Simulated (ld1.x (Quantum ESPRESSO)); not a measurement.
# A PAW potential for Ag, from input to tests

Task: generate the file, and judge it by its errors in other configurations, its logarithmic derivatives, its ghosts and its cutoff.

Method: ld1.x (Quantum ESPRESSO) 7.5, PBEsol, scalar-relativistic.

## (1) The atom and the settings

The settings as typed:

| Item | Value |
| --- | --- |
| element | silver (Ag, Z = 47) |
| type | PAW |
| frozen core | [Kr] |
| valence charge | 11 |
| reference configuration | 4d10 5s0.75 5p0 (charge +0.25) |
| partial waves | 5s (bound): rcut 1.80, rcutus 2.20 bohr; 5s channel at 1.3 Ry: rcut 1.80, rcutus 2.20 bohr; 5p (bound, empty): rcut 2.40, rcutus 3.20 bohr; 5p channel at 1.29 Ry: rcut 2.40, rcutus 3.20 bohr; 4d (bound): rcut 1.10, rcutus 1.40 bohr; 4d channel at 2.65 Ry: rcut 1.10, rcutus 1.40 bohr |
| local potential | all-electron potential smoothed inside 1.15 bohr (lloc = -2) |
| core correction | a·sin(br)/r model core inside 0.70 bohr |
| augmentation charge | BG, radius 1.10 bohr |

The nodes and maxima of the atom's own shells, from an earlier all-electron run, set the scale for the radii.

All-electron outer shells of the reference configuration (PBEsol, scalar-relativistic, ld1.x):

```json
{"shell": "4s", "level (eV)": "-96.88", "outermost node (bohr)": "0.44", "outermost maximum (bohr)": "0.82"}
{"shell": "4p", "level (eV)": "-60.44", "outermost node (bohr)": "0.44", "outermost maximum (bohr)": "0.87"}
{"shell": "4d", "level (eV)": "-9.37", "outermost node (bohr)": "0.43", "outermost maximum (bohr)": "1.04"}
{"shell": "5s", "level (eV)": "-6.03", "outermost node (bohr)": "1.11", "outermost maximum (bohr)": "2.46"}
{"shell": "5p", "level (eV)": "-1.90", "outermost node (bohr)": "1.25", "outermost maximum (bohr)": "3.49"}
```

## (2) Generating the potential

Ag.in

```
 &input
   title='Ag', zed=47., rel=1, dft='PBESOL', iswitch=3,
   config='[Kr] 4d10 5s0.75 5p0',
   nld=3, rlderiv=3.50, eminld=-3.0, emaxld=5.0, deld=0.02
 /
 &inputp
   pseudotype=3, lpaw=.true., tm=.true., lloc=-2, rcloc=1.15,
   nlcc=.true., rcore=0.70,
   which_augfun='BG', rmatch_augfun=1.10,
   file_pseudopw='Ag.UPF', file_wfcaegen='ae.wfc', file_wfcncgen='nc.wfc', file_beta='beta', file_chi='chi', file_wfcusgen='us.wfc'
 /
6
5S  1  0   0.75   0.00  1.80  2.20  0.0
5S  1  0   0.00   1.30  1.80  2.20  0.0
5P  2  1   0.00   0.00  2.40  3.20  0.0
5P  2  1   0.00   1.29  2.40  3.20  0.0
4D  3  2  10.00   0.00  1.10  1.40  0.0
4D  3  2   0.00   2.65  1.10  1.40  0.0
 &test
   configts(1)='4d10 5s0.75 5p0'
 /
```

Started as:

```console
$ ld1.x < Ag.in > Ag.out
```

What the program wrote to Ag.out (without the banner and most projector matrices):

```text
     Program LD1 v.7.5
     --------------------------- All-electron run ----------------------------

     Ag
     scalar relativistic calculation

     atomic number is 47.00
     dft =PBESOL   lsd =0 sic =0 latt =0  beta=0.20 tr2=1.0E-14
     Exchange-correlation= PBESOL
                           (   1   4  10   8   0   0   0)
     mesh =1237 r(mesh) =  99.46963 a.u. xmin = -7.00 dx = 0.01250
     1 Ry =  13.60569312 eV, c = 137.03599908

     n l     nl                  e(Ry)          e(Ha)          e(eV)
     1 0     1S 1( 2.00)     -1860.8539      -930.4270    -25318.2071
     2 0     2S 1( 2.00)      -274.1192      -137.0596     -3729.5817
     2 1     2P 1( 6.00)      -245.9360      -122.9680     -3346.1297
     3 0     3S 1( 2.00)       -50.3486       -25.1743      -685.0271
     3 1     3P 1( 6.00)       -41.0935       -20.5467      -559.1050
     4 0     4S 1( 2.00)        -7.1208        -3.5604       -96.8836
     4 1     4P 1( 6.00)        -4.4420        -2.2210       -60.4371
     3 2     3D 1(10.00)       -26.4874       -13.2437      -360.3801
     4 2     4D 1(10.00)        -0.6887        -0.3443        -9.3696
     5 0     5S 1( 0.75)        -0.4432        -0.2216        -6.0294
     5 1     5P 1( 0.00)        -0.1399        -0.0700        -1.9036

     final scf error:  7.8E-15 reached in  26 iterations

     Etot =  -10626.914183 Ry,   -5313.457092 Ha, -144586.533220 eV

     Ekin =   11039.474269 Ry,    5519.737134 Ha,  150199.699139 eV
     Encl =  -25686.609435 Ry,  -12843.304717 Ha, -349484.125340 eV
     Eh   =    4313.190359 Ry,    2156.595180 Ha,   58683.944409 eV
     Exc  =    -292.969376 Ry,    -146.484688 Ha,   -3986.051428 eV

     normalization and overlap integrals

     s(1S/1S) =  1.000000  <r> =   0.0311  <r2> =    0.0013  r(max) =   0.0202
     s(2S/2S) =  1.000000  <r> =   0.1350  <r2> =    0.0215  r(max) =   0.1136
     s(2P/2P) =  1.000000  <r> =   0.1177  <r2> =    0.0169  r(max) =   0.0907
     s(3S/3S) =  1.000000  <r> =   0.3688  <r2> =    0.1556  r(max) =   0.3328
     s(3P/3P) =  1.000000  <r> =   0.3678  <r2> =    0.1571  r(max) =   0.3246
     s(4S/4S) =  1.000000  <r> =   0.9120  <r2> =    0.9433  r(max) =   0.8186
     s(4P/4P) =  1.000000  <r> =   1.0012  <r2> =    1.1508  r(max) =   0.8714
     s(3D/3D) =  1.000000  <r> =   0.3459  <r2> =    0.1426  r(max) =   0.2725
     s(4D/4D) =  1.000000  <r> =   1.4111  <r2> =    2.4709  r(max) =   1.0381
     s(5S/5S) =  1.000000  <r> =   3.0355  <r2> =   10.6751  r(max) =   2.4592
     s(5P/5P) =  1.000000  <r> =   4.6204  <r2> =   25.4936  r(max) =   3.4898

     ------------------------ End of All-electron run ------------------------

     --------------------- Generating PAW atomic setup --------------------

      Generating local potential from pseudized AE potential:
      Matching radius rcloc =   1.1500
      Enforcing V''(0)=0 (lloc=-2)

      Local pseudo, rcloc= 1.162 Estimated cut-off energy=    23.65 Ry

      Computing core charge for nlcc:

       r > 0.70 : true rho core
       r < 0.70 : rho core = a sin(br)/r    a=  21.20  b=   3.04

      Integrated core pseudo-charge :  11.48
      Wfc-us  5S rcutus= 2.225  Estimated cut-off energy=     8.66 Ry
      Wfc-us  5S rcutus= 2.225  Estimated cut-off energy=    11.38 Ry
      Wfc-us  5P rcutus= 3.238  Estimated cut-off energy=     7.07 Ry
      Wfc-us  5P rcutus= 3.238  Estimated cut-off energy=    11.65 Ry
      Wfc-us  4D rcutus= 1.384  Estimated cut-off energy=    59.67 Ry
      Wfc-us  4D rcutus= 1.384  Estimated cut-off energy=    79.36 Ry

     Required augmentation: BG   radius:    1.100000
     Message from routine us2paw:
     WARNING: using Bloechl style augmentation functions is not a good idea, as analytical overlap are not implemented in pwscf: use BESSEL or GAUSS instead.
     Message from routine us2paw:
     WARNING: using Bloechl style augmentation functions is not a good idea, as analytical overlap are not implemented in pwscf: use BESSEL or GAUSS instead.
     Message from routine us2paw:
     WARNING: using Bloechl style augmentation functions is not a good idea, as analytical overlap are not implemented in pwscf: use BESSEL or GAUSS instead.
     Message from routine us2paw:
     WARNING: using Bloechl style augmentation functions is not a good idea, as analytical overlap are not implemented in pwscf: use BESSEL or GAUSS instead.
     [... 1 repeated line left out ...]
     WARNING: using Bloechl style augmentation functions is not a good idea, as analytical overlap are not implemented in pwscf: use BESSEL or GAUSS instead.
     [... 1 repeated line left out ...]
     WARNING: using Bloechl style augmentation functions is not a good idea, as analytical overlap are not implemented in pwscf: use BESSEL or GAUSS instead.
     [... 1 repeated line left out ...]
     WARNING: using Bloechl style augmentation functions is not a good idea, as analytical overlap are not implemented in pwscf: use BESSEL or GAUSS instead.
     [... 1 repeated line left out ...]
     WARNING: using Bloechl style augmentation functions is not a good idea, as analytical overlap are not implemented in pwscf: use BESSEL or GAUSS instead.
     [... 1 repeated line left out ...]
     WARNING: using Bloechl style augmentation functions is not a good idea, as analytical overlap are not implemented in pwscf: use BESSEL or GAUSS instead.
     [... 1 repeated line left out ...]
     WARNING: using Bloechl style augmentation functions is not a good idea, as analytical overlap are not implemented in pwscf: use BESSEL or GAUSS instead.
     [... 1 repeated line left out ...]
     WARNING: using Bloechl style augmentation functions is not a good idea, as analytical overlap are not implemented in pwscf: use BESSEL or GAUSS instead.
     [... 1 repeated line left out ...]
     WARNING: using Bloechl style augmentation functions is not a good idea, as analytical overlap are not implemented in pwscf: use BESSEL or GAUSS instead.
     [... 1 repeated line left out ...]
     WARNING: using Bloechl style augmentation functions is not a good idea, as analytical overlap are not implemented in pwscf: use BESSEL or GAUSS instead.
     [... 1 repeated line left out ...]
     WARNING: using Bloechl style augmentation functions is not a good idea, as analytical overlap are not implemented in pwscf: use BESSEL or GAUSS instead.
     [... 1 repeated line left out ...]
     WARNING: using Bloechl style augmentation functions is not a good idea, as analytical overlap are not implemented in pwscf: use BESSEL or GAUSS instead.
     [... 1 repeated line left out ...]
     WARNING: using Bloechl style augmentation functions is not a good idea, as analytical overlap are not implemented in pwscf: use BESSEL or GAUSS instead.
     [... 1 repeated line left out ...]
     WARNING: using Bloechl style augmentation functions is not a good idea, as analytical overlap are not implemented in pwscf: use BESSEL or GAUSS instead.
     [... 1 repeated line left out ...]
     WARNING: using Bloechl style augmentation functions is not a good idea, as analytical overlap are not implemented in pwscf: use BESSEL or GAUSS instead.
     [... 1 repeated line left out ...]
     WARNING: using Bloechl style augmentation functions is not a good idea, as analytical overlap are not implemented in pwscf: use BESSEL or GAUSS instead.
     [... 1 repeated line left out ...]
     WARNING: using Bloechl style augmentation functions is not a good idea, as analytical overlap are not implemented in pwscf: use BESSEL or GAUSS instead.
     [... 1 repeated line left out ...]
     WARNING: using Bloechl style augmentation functions is not a good idea, as analytical overlap are not implemented in pwscf: use BESSEL or GAUSS instead.
     [... 1 repeated line left out ...]
     WARNING: using Bloechl style augmentation functions is not a good idea, as analytical overlap are not implemented in pwscf: use BESSEL or GAUSS instead.
     [... 1 repeated line left out ...]
     WARNING: using Bloechl style augmentation functions is not a good idea, as analytical overlap are not implemented in pwscf: use BESSEL or GAUSS instead.
     [... 1 repeated line left out ...]
     WARNING: using Bloechl style augmentation functions is not a good idea, as analytical overlap are not implemented in pwscf: use BESSEL or GAUSS instead.
     [... 1 repeated line left out ...]
     WARNING: using Bloechl style augmentation functions is not a good idea, as analytical overlap are not implemented in pwscf: use BESSEL or GAUSS instead.
     Gaussians generated with zeta:    25.000000

     Estimated PAW energy = -349.955837 Ryd

     The PAW screened D coefficients
     0.69494     0.89070     0.00000     0.00000     0.00000     0.00000
     0.89070     1.14992     0.00000     0.00000     0.00000     0.00000
     0.00000     0.00000     0.23375     0.38634     0.00000     0.00000
     0.00000     0.00000     0.38634     0.67137     0.00000     0.00000
     0.00000     0.00000     0.00000     0.00000    -0.47318    -0.36763
     0.00000     0.00000     0.00000     0.00000    -0.36763    -0.27770

     The PAW descreened D coefficients (US)
    -0.04347    -0.14200     0.00000     0.00000     0.00000     0.00000
    -0.14200    -0.26077     0.00000     0.00000     0.00000     0.00000
     0.00000     0.00000    -0.71141    -1.06701     0.00000     0.00000
     0.00000     0.00000    -1.06701    -1.67438     0.00000     0.00000
     0.00000     0.00000     0.00000     0.00000     0.36891     0.39171
     0.00000     0.00000     0.00000     0.00000     0.39171     0.39141

     ------------------- End of pseudopotential generation -------------------

     [... the all-electron block is printed once more ...]


     Computing logarithmic derivative in   3.51178
     Computing logarithmic derivative in   3.51178
     Computing the partial wave expansion
     R is outside the sphere for l=    0 j= 0.00
     R is outside the sphere for l=    0 j= 0.00
     R is outside the sphere for l=    1 j= 0.00
     R is outside the sphere for l=    1 j= 0.00
     R is outside the sphere for l=    2 j= 0.00
     R is outside the sphere for l=    2 j= 0.00

     ---------------------- Testing the pseudopotential ----------------------

     Ag
     scalar relativistic calculation

     atomic number is 47.00   valence charge is 11.00
     dft = SLA  PW   PSX  PSC   lsd =0 sic =0 latt =0  beta=0.20 tr2=1.0E-14
     mesh =1237 r(mesh) =  99.46963 xmin = -7.00 dx = 0.01250

     n l     nl             e AE (Ry)        e PS (Ry)    De AE-PS (Ry)
     3 2     4D   1(10.00)       -0.68866       -0.68867        0.00001
     1 0     5S   1( 0.75)       -0.44315       -0.44315        0.00000
     2 1     5P   1( 0.00)       -0.13991       -0.13991        0.00000

     eps = 8.9E-15  iter =  4

     Etot =  -10626.914183 Ry,   -5313.457092 Ha, -144586.533220 eV
     Etotps =  -349.955893 Ry,    -174.977946 Ha,   -4761.392482 eV

     Ekin =     156.866951 Ry,      78.433475 Ha,    2134.283594 eV
     Encl =    -284.595090 Ry,    -142.297545 Ha,   -3872.113464 eV
     Ehrt =      70.741606 Ry,      35.370803 Ha,     962.488587 eV
     Ecxc =    -292.969359 Ry,    -146.484680 Ha,   -3986.051200 eV
     (Ecc =     -20.678359 Ry,     -10.339179 Ha,    -281.343406 eV)

     ---------------------- End of pseudopotential test ----------------------
```

Wall time 2.3 s (1 thread, shared host). This counts the later configuration tests of the new file too.

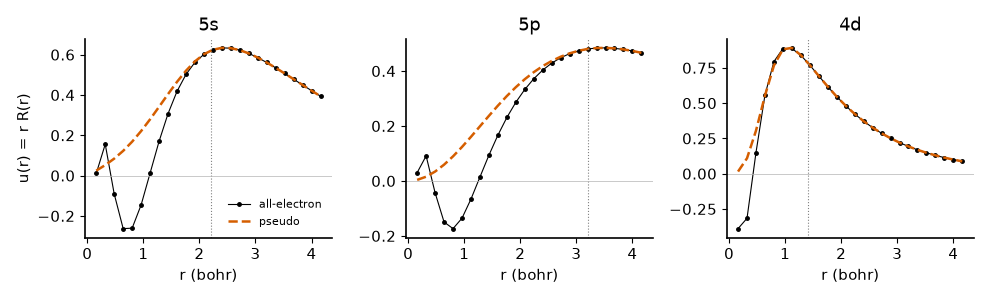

All-electron and pseudo partial waves (5s, 5p, 4d), with the matching radii dotted. The curves join 26 sampled radii, too few to resolve the innermost nodes.

(Part 1 of 2 ends here.)
